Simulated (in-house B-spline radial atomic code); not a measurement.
**Ir²⁰⁺: binding energies from hole states**

How much more does a second hole in Ir²⁰⁺ cost because of the first?

Method: Dirac-Hartree-Fock, average of configuration, Fermi nucleus, basis-set limit. Code: in-house B-spline radial atomic code version 1.

## (1) The atom as given

| Quantity | Value |
| --- | --- |
| element | iridium (Z = 77) |
| charge | +20 |
| electrons | 57 |
| configuration | [Kr] 4d10 4f11 |
| Hamiltonian | Dirac-Coulomb |
| nucleus | Fermi, rms radius 5.403 fm |

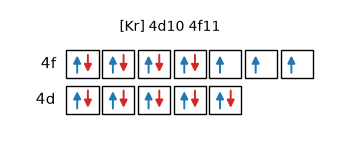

The shells outside the core, filled by Hund's rule for the drawing.

The boxes draw the filling by Hund's rule, which heavy ions in jj coupling don't follow; these runs average over all states of the configuration.

The run's settings:

```ini
Z = 77
electrons = 57.0
configuration = [Kr] 4d10 4f11
hamiltonian = dirac
method = hf
spin_polarised = False
nucleus = fermi
rms_radius = 5.4032
mass_number = 193
atomic_mass = 192.962923753
speed_of_light = 137.035999084
```

From the earlier run of the reference: total energy -17690.947607 hartree. Levels, eight at most:

| orbital | occupation | energy (eV) | <r> (bohr) |
| --- | --- | --- | --- |
| 3d5/2 | 6 | -2595.44 | 0.1749 |
| 4s1/2 | 2 | -1210.46 | 0.4186 |
| 4p1/2 | 2 | -1096.77 | 0.4210 |
| 4p3/2 | 4 | -1006.85 | 0.4500 |
| 4d3/2 | 4 | -819.29 | 0.4552 |
| 4d5/2 | 6 | -801.98 | 0.4648 |
| 4f5/2 | 4.71429 | -565.20 | 0.4694 |
| 4f7/2 | 6.28571 | -561.48 | 0.4741 |

Single holes known from earlier runs (ΔSCF): 1s 77049.1 eV, 3s 3719.59 eV, 3p3/2 3091.69 eV, 3d5/2 2574.81 eV, 4p1/2 1092.27 eV, 4d3/2 815.51 eV, 4d5/2 798.43 eV, 4f 559.46 eV.

## (2) The 3s and 4f holes

The settings differ from step 1 so:

```diff
@@ -1,4 +1,4 @@
 Z = 77
-electrons = 57.0
-configuration = [Kr] 4d10 4f11
+electrons = 55.0
+configuration = 1s2 2s2 2p6 3s1 3p6 3d10 4s2 4p6 4d10 4f10
 hamiltonian = dirac
```

The program writes no log. Results of the run, from its result record (rounded, main fields):

```text
{
  "status": "converged",
  "iterations": 9,
  "energy [hartree]": {"total": -17531.7895523, "kinetic": 19958.3730281, "nuclear": -42706.554759, "coulomb": 5525.00951388, "exact_exchange": -308.617335332},
  "breit [hartree]": {"gaunt": 21.81202, "retardation": -2.313539, "frequency_dependence": -0.4120804},
  "qed [hartree]": {"self_energy": 16.1054, "uehling": -3.166337, "wichmann_kroll": 0.133409},
  "recoil [hartree]": 0.03037314,
  "total_with_corrections [hartree]": -17499.6003057,
  "orbitals [hartree, bohr; first row names the columns]": [
    ["name", "occ", "eps", "<r>"],
    ["1s1/2", 2.0, -2841.1252, 0.017438],
    ["2s1/2", 2.0, -522.40083, 0.072933],
    ["2p1/2", 2.0, -500.77671, 0.060206],
    ["2p3/2", 4.0, -440.7501, 0.068462],
    ["3s1/2", 1.0, -142.67826, 0.18934],
    ["3p1/2", 2.0, -132.48956, 0.17914],
    ["3p3/2", 4.0, -119.02647, 0.19411],
    ["3d3/2", 4.0, -103.45609, 0.1693],
    ["3d5/2", 6.0, -100.56584, 0.17387],
    ["4s1/2", 2.0, -48.161476, 0.41308],
    ["4p1/2", 2.0, -44.03718, 0.41464],
    ["4p3/2", 4.0, -40.601886, 0.44257],
    ["4d3/2", 4.0, -33.705019, 0.44437],
    ["4d5/2", 6.0, -33.032576, 0.45342],
    ["4f5/2", 4.2857, -24.387176, 0.44747],
    ["4f7/2", 5.7143, -24.232607, 0.45177]
  ],
  "sum_r [bohr^k]": {"-1": 554.6682, "1": 16.04243, "2": 7.021539},
  "energy_minus_base [hartree]": 159.158054,
  "energy_minus_base_with_corrections [hartree]": 158.775933
}
```

Wall time 0.6 s (1 thread, shared host).

energy_minus_base is the energy less that of the reference run.

## (3) The 3p3/2 and 3p3/2 holes

In configurations, a minus sign after the shell means j = l − 1/2 and a plus sign j = l + 1/2; the count of electrons follows.

The settings differ from step 2 so:

```diff
@@ -2,3 +2,3 @@
 electrons = 55.0
-configuration = 1s2 2s2 2p6 3s1 3p6 3d10 4s2 4p6 4d10 4f10
+configuration = 1s2 2s2 2p6 3s2 3p-2 3p+2 3d10 4s2 4p6 4d10 4f11
 hamiltonian = dirac
```

From the record:

```text
{
  "status": "converged",
  "iterations": 10,
  "energy [hartree]": {"total": -17460.5798776, "kinetic": 19919.5277439, "nuclear": -42544.6509903, "coulomb": 5469.87173214, "exact_exchange": -305.328363304},
  "breit [hartree]": {"gaunt": 21.52851, "retardation": -2.249068, "frequency_dependence": -0.3744552},
  "qed [hartree]": {"self_energy": 16.28019, "uehling": -3.210144, "wichmann_kroll": 0.1351751},
  "recoil [hartree]": 0.03069474,
  "total_with_corrections [hartree]": -17428.4389792,
  "orbitals [hartree, bohr; first row names the columns]": [
    ["name", "occ", "eps", "<r>"],
    ["1s1/2", 2.0, -2844.1067, 0.017436],
    ["2s1/2", 2.0, -524.79091, 0.072827],
    ["2p1/2", 2.0, -503.26064, 0.060152],
    ["2p3/2", 4.0, -442.86287, 0.068473],
    ["3s1/2", 2.0, -143.03598, 0.18832],
    ["3p1/2", 2.0, -134.00365, 0.17852],
    ["3p3/2", 2.0, -120.57751, 0.19408],
    ["3d3/2", 4.0, -104.8813, 0.16853],
    ["3d5/2", 6.0, -101.6571, 0.17299],
    ["4s1/2", 2.0, -48.536925, 0.41132],
    ["4p1/2", 2.0, -44.400627, 0.41215],
    ["4p3/2", 4.0, -40.840846, 0.4399],
    ["4d3/2", 4.0, -34.039584, 0.44073],
    ["4d5/2", 6.0, -33.33709, 0.44999],
    ["4f5/2", 4.7143, -24.675176, 0.44123],
    ["4f7/2", 6.2857, -24.471576, 0.44648]
  ],
  "sum_r [bohr^k]": {"-1": 552.5661, "1": 16.16455, "2": 7.088374},
  "energy_minus_base [hartree]": 230.367729,
  "energy_minus_base_with_corrections [hartree]": 229.93726
}
```

It took 0.67 s on 1 thread, shared host.

## (4) The 4p1/2 and 4d3/2 holes

The settings differ from step 3 so:

```diff
@@ -2,3 +2,3 @@
 electrons = 55.0
-configuration = 1s2 2s2 2p6 3s2 3p-2 3p+2 3d10 4s2 4p6 4d10 4f11
+configuration = 1s2 2s2 2p6 3s2 3p6 3d10 4s2 4p-1 4p+4 4d-3 4d+6 4f11
 hamiltonian = dirac
```

From the record:

```text
{
  "status": "converged",
  "iterations": 9,
  "energy [hartree]": {"total": -17619.2997126, "kinetic": 20075.4470905, "nuclear": -42954.9697339, "coulomb": 5572.94021209, "exact_exchange": -312.717281196},
  "breit [hartree]": {"gaunt": 21.91023, "retardation": -2.318061, "frequency_dependence": -0.4096232},
  "qed [hartree]": {"self_energy": 16.3194, "uehling": -3.206592, "wichmann_kroll": 0.1350381},
  "recoil [hartree]": 0.03080507,
  "total_with_corrections [hartree]": -17586.8385191,
  "orbitals [hartree, bohr; first row names the columns]": [
    ["name", "occ", "eps", "<r>"],
    ["1s1/2", 2.0, -2838.9745, 0.017438],
    ["2s1/2", 2.0, -520.83881, 0.072895],
    ["2p1/2", 2.0, -498.89746, 0.06023],
    ["2p3/2", 4.0, -439.01867, 0.068486],
    ["3s1/2", 2.0, -141.35398, 0.18921],
    ["3p1/2", 2.0, -131.53366, 0.17985],
    ["3p3/2", 4.0, -118.26417, 0.19464],
    ["3d3/2", 4.0, -102.19102, 0.17026],
    ["3d5/2", 6.0, -99.406748, 0.17464],
    ["4s1/2", 2.0, -47.736487, 0.41543],
    ["4p1/2", 1.0, -43.672726, 0.41675],
    ["4p3/2", 4.0, -40.327103, 0.44509],
    ["4d3/2", 3.0, -33.307343, 0.44816],
    ["4d5/2", 6.0, -32.833828, 0.45673],
    ["4f5/2", 4.7143, -24.007717, 0.45409],
    ["4f7/2", 6.2857, -24.020469, 0.45781]
  ],
  "sum_r [bohr^k]": {"-1": 557.8949, "1": 15.95177, "2": 7.001232},
  "energy_minus_base [hartree]": 71.647894,
  "energy_minus_base_with_corrections [hartree]": 71.53772
}
```

It took 0.63 s on 1 thread, shared host.

## (5) The 3d5/2 and 4d5/2 holes

The settings differ from step 4 so:

```diff
@@ -2,3 +2,3 @@
 electrons = 55.0
-configuration = 1s2 2s2 2p6 3s2 3p6 3d10 4s2 4p-1 4p+4 4d-3 4d+6 4f11
+configuration = 1s2 2s2 2p6 3s2 3p6 3d-4 3d+5 4s2 4p6 4d-4 4d+5 4f11
 hamiltonian = dirac
```

From the record:

```text
{
  "status": "converged",
  "iterations": 13,
  "energy [hartree]": {"total": -17565.2150494, "kinetic": 20035.9253195, "nuclear": -42809.1135803, "coulomb": 5517.31012541, "exact_exchange": -309.336913942},
  "breit [hartree]": {"gaunt": 21.89263, "retardation": -2.311106, "frequency_dependence": -0.4072079},
  "qed [hartree]": {"self_energy": 16.32655, "uehling": -3.208963, "wichmann_kroll": 0.1351469},
  "recoil [hartree]": 0.03090114,
  "total_with_corrections [hartree]": -17532.7570918,
  "orbitals [hartree, bohr; first row names the columns]": [
    ["name", "occ", "eps", "<r>"],
    ["1s1/2", 2.0, -2841.0274, 0.017439],
    ["2s1/2", 2.0, -523.03971, 0.072872],
    ["2p1/2", 2.0, -501.26944, 0.060214],
    ["2p3/2", 4.0, -441.12463, 0.068443],
    ["3s1/2", 2.0, -142.59094, 0.18862],
    ["3p1/2", 2.0, -133.02428, 0.17895],
    ["3p3/2", 4.0, -119.34155, 0.19388],
    ["3d3/2", 4.0, -103.82743, 0.16903],
    ["3d5/2", 5.0, -95.851379, 0.16661],
    ["4s1/2", 2.0, -48.202403, 0.41312],
    ["4p1/2", 2.0, -44.074191, 0.41443],
    ["4p3/2", 4.0, -40.534382, 0.44258],
    ["4d3/2", 4.0, -33.770919, 0.44397],
    ["4d5/2", 5.0, -38.103058, 0.4601],
    ["4f5/2", 4.7143, -24.389011, 0.44739],
    ["4f7/2", 6.2857, -24.124618, 0.45282]
  ],
  "sum_r [bohr^k]": {"-1": 556.0007, "1": 16.05188, "2": 7.027862},
  "energy_minus_base [hartree]": 125.732557,
  "energy_minus_base_with_corrections [hartree]": 125.619147
}
```

It took 0.84 s on 1 thread, shared host.

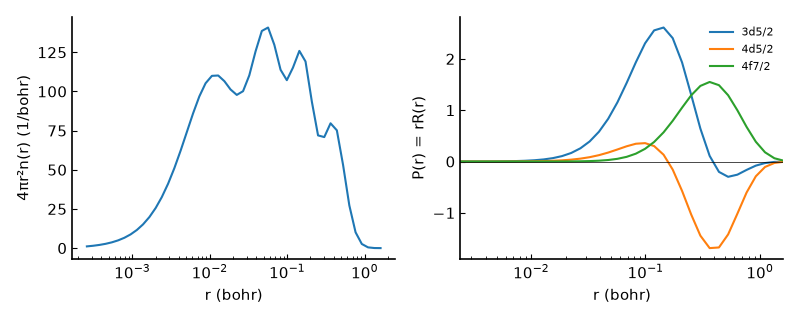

Radial density (left) and the radial functions of 3d5/2, 4d5/2, 4f7/2 (right).

On the record's full grid the radial density has clear maxima near r = 0.013, 0.057, 0.14, 0.36 bohr.

X-ray form factor of the spherical density:

| sinθ/λ (1/Å) | f (electrons) |
| --- | --- |
| 0 | 55.000 |
| 0.1 | 54.486 |
| 0.2 | 52.988 |
| 0.3 | 50.631 |
| 0.4 | 47.604 |
| 0.6 | 40.434 |
| 0.8 | 33.178 |
| 1 | 26.998 |
| 1.4 | 19.079 |
| 1.8 | 15.314 |
| 2.5 | 11.559 |
| 4 | 6.219 |
| 6 | 4.127 |

## (6) The 1s and 1s holes

The settings differ from step 5 so:

```diff
@@ -2,3 +2,3 @@
 electrons = 55.0
-configuration = 1s2 2s2 2p6 3s2 3p6 3d-4 3d+5 4s2 4p6 4d-4 4d+5 4f11
+configuration = 2s2 2p6 3s2 3p6 3d10 4s2 4p6 4d10 4f11
 hamiltonian = dirac
```

From the record:

```text
{
  "status": "converged",
  "iterations": 10,
  "energy [hartree]": {"total": -11978.8579197, "kinetic": 13237.0645149, "nuclear": -30109.5290678, "coulomb": 5155.84449758, "exact_exchange": -262.237864458},
  "breit [hartree]": {"gaunt": 7.188695, "retardation": -0.6931595, "frequency_dependence": -0.02492941},
  "qed [hartree]": {"self_energy": 3.580503, "uehling": -0.5680303, "wichmann_kroll": 0.02394178},
  "recoil [hartree]": 0.02415821,
  "total_with_corrections [hartree]": -11969.3267411,
  "orbitals [hartree, bohr; first row names the columns]": [
    ["name", "occ", "eps", "<r>"],
    ["2s1/2", 2.0, -542.96194, 0.071532],
    ["2p1/2", 2.0, -527.97171, 0.05848],
    ["2p3/2", 4.0, -462.42306, 0.066792],
    ["3s1/2", 2.0, -147.35976, 0.18489],
    ["3p1/2", 2.0, -138.85971, 0.17408],
    ["3p3/2", 4.0, -124.16567, 0.18913],
    ["3d3/2", 4.0, -107.91177, 0.16448],
    ["3d5/2", 6.0, -104.6788, 0.1692],
    ["4s1/2", 2.0, -49.305702, 0.40574],
    ["4p1/2", 2.0, -45.337432, 0.40465],
    ["4p3/2", 4.0, -41.630114, 0.43316],
    ["4d3/2", 4.0, -34.476896, 0.43467],
    ["4d5/2", 6.0, -33.736357, 0.44413],
    ["4f5/2", 4.7143, -24.526041, 0.44179],
    ["4f7/2", 6.2857, -24.359209, 0.44635]
  ],
  "sum_r [bohr^k]": {"-1": 391.0397, "1": 16.31998, "2": 7.035881},
  "energy_minus_base [hartree]": 5712.08969,
  "energy_minus_base_with_corrections [hartree]": 5689.0495
}
```

It took 0.55 s on 1 thread, shared host.

## (7) Results

| two holes | ΔSCF (eV) | less the two single holes (eV) |
| --- | --- | --- |
| 3s and 4f | 4330.91 | 51.87 |
| 3p3/2 and 3p3/2 | 6268.63 | 85.24 |
| 4p1/2 and 4d3/2 | 1949.64 | 41.86 |
| 3d5/2 and 4d5/2 | 3421.36 | 48.12 |
| 1s and 1s | 155433.9 | 1335.72 |

**Reading.** Two holes cost more than the sum of each, because the second electron leaves a more charged ion. The excess runs from 41.9 eV (4p1/2 and 4d3/2) to 1335.7 eV (1s and 1s); it tends to be largest where both holes are compact. Two partly filled shells share a symmetry and can mix in the average, which may lower the energy, in these hole states: 3d5/2 and 4d5/2. Values are for the free ion, measured from the vacuum level.
